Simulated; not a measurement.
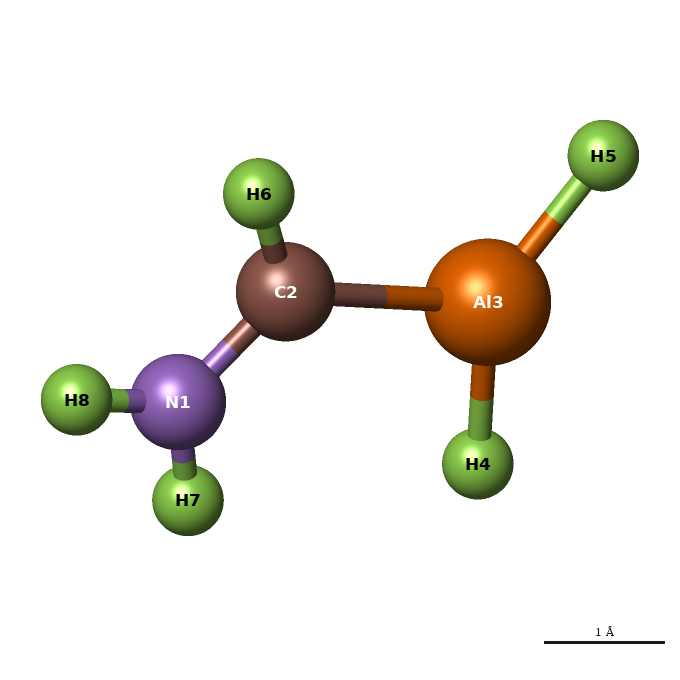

The atoms are numbered. The species has charge +1 and is a spin singlet. The computed structure is the end point of a PBE-D4/def2-SVP optimisation. No frequency run is at hand to confirm it as a minimum.

Describe the coordination of atom 2.

Answer. C2 has 3 neighbours (N1 at 1.29, Al3 at 2.09, H6 at 1.11 Å); the arrangement is trigonal planar.

How are the neighbours of atom 3 arranged?

Answer. Al3 has 3 neighbours (C2 at 2.09, H4 at 1.58, H5 at 1.58 Å); the arrangement is trigonal planar.

How are the neighbours of atom 1 arranged?

Answer. N1 has 3 neighbours (C2 at 1.29, H7 at 1.04, H8 at 1.04 Å); the arrangement is trigonal planar.

Time and hardware: the calculation behind this (8 atoms in its input) needed 11 s of wall time on 2 threads of Arm Neoverse V2. The host was shared, so the time is rough. The program was a development build.
